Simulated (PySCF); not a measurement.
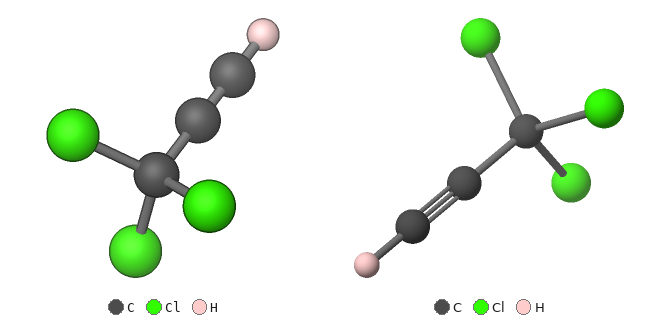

Both panels show the same species.

The computed structure is the end point of a PBE0-D3(BJ)/def2-SVP optimisation. No frequency run is at hand to confirm it as a minimum.

What does the picture show?

Formula C3HCl3. As SMILES it reads `C#CC(Cl)(Cl)Cl`. It has no ring. Among its groups: alkyne, C–Cl bond. Coordination: 2 C linear; 1 C tetrahedral.

More results for the same structure follow; atom numbers are the same in all pictures, views and colours differ.

**Geometry**

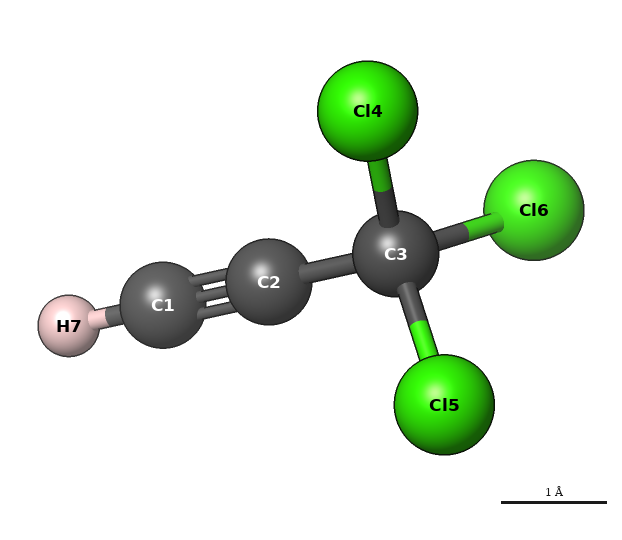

Atoms carry their numbers in the input. No frequency run is at hand to confirm it as a minimum.

Give the bond lengths.

```tsv
bond	length (Å)	order
C1–C2	1.209	triple
C1–H7	1.075	single
C2–C3	1.448	single
C3–Cl4	1.784	single
C3–Cl5	1.784	single
C3–Cl6	1.783	single
```

**Polarisability**

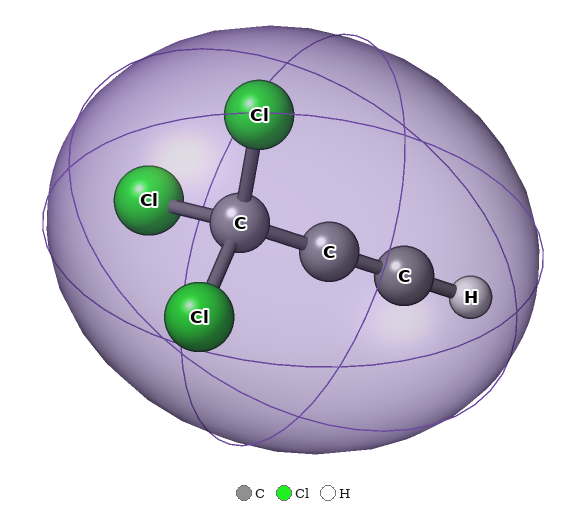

The ellipsoid shows the static dipole polarisability: its half-axes are proportional to the principal values. No frequency run is at hand to confirm it as a minimum. Computed with B3LYP/def2-SVPD in tetrahydrofuran (IEF-PCM) (PySCF 2.14.0).

Give the principal values, the mean and the anisotropy.

Principal values 94.1, 94.1, 115.8 bohr³; mean 101.3 bohr³ (15.01 Å³); anisotropy 21.7 bohr³, so the longest axis is 1.23 times the shortest.

**Quadrupole coupling**

No frequency run is at hand to confirm it as a minimum. Electric field gradients from the ground-state density, PBE0/pcSseg-1 in benzene (IEF-PCM) (PySCF 2.14.0), non-relativistic apart from any core potentials.

Give the largest field-gradient component, the quadrupole coupling constant and the asymmetry for 35Cl at Cl4 (Q = −81.7 mb).

```json
{"atom": "Cl4", "V_zz (a.u.)": "4.481", "e²qQ/h (MHz)": "−86.0", "η": "0.01"}
```

**NMR shielding**

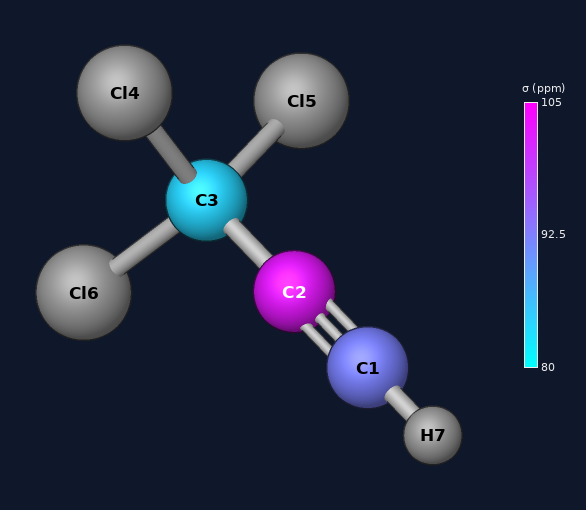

Atoms are coloured by their isotropic NMR shieldings (C only, the others grey). No frequency run is at hand to confirm it as a minimum. Method: GIAO PBE0/pcSseg-1 NMR shielding, non-relativistic, IEF-PCM benzene (PySCF 2.14.0).

List the isotropic NMR shieldings of the C atoms.

| atom | σ (ppm) |
| --- | --- |
| C1 | 92.2 |
| C2 | 102.5 |
| C3 | 84.0 |

**Charges**

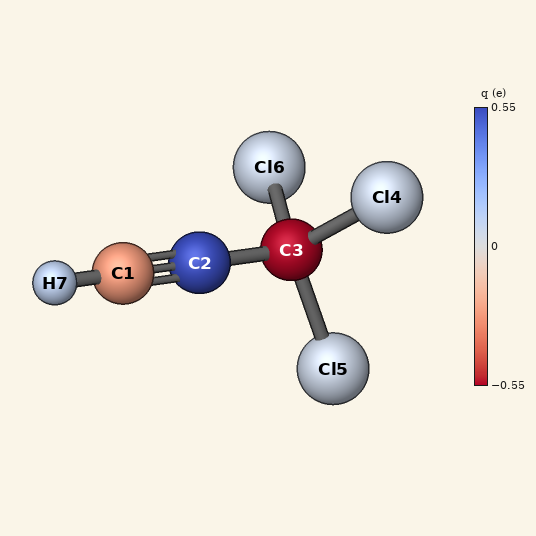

Atoms are coloured by their Mulliken charges. No frequency run is at hand to confirm it as a minimum. Properties computed with PBE0/pcSseg-1 in benzene (IEF-PCM) (PySCF 2.14.0).

Which atom carries the highest charge (most positive or least negative)?

C2 (0.54 e).

And the lowest?

C3 (−0.54 e).

Give the Mulliken charges atom by atom.

| atom | value (e) |
| --- | --- |
| C1 | −0.26 |
| C2 | 0.54 |
| C3 | −0.54 |
| Cl4 | 0.06 |
| Cl5 | 0.06 |
| Cl6 | 0.06 |
| H7 | 0.10 |

Mulliken values depend strongly on the basis set and can even reverse the polarity of a bond.

Wall time of the runs with 7 atoms in the input: TDDFT B3LYP/def2-SVPD, 14 s; PBE0/pcSseg-1 NMR shielding, 14 s; PBE0-D3(BJ)/def2-SVP geometry optimisation, 49 s. They ran on one thread of Intel Xeon Platinum 8259CL. The times give a sense of scale, and aren't a controlled comparison. The hosts were shared with other jobs.
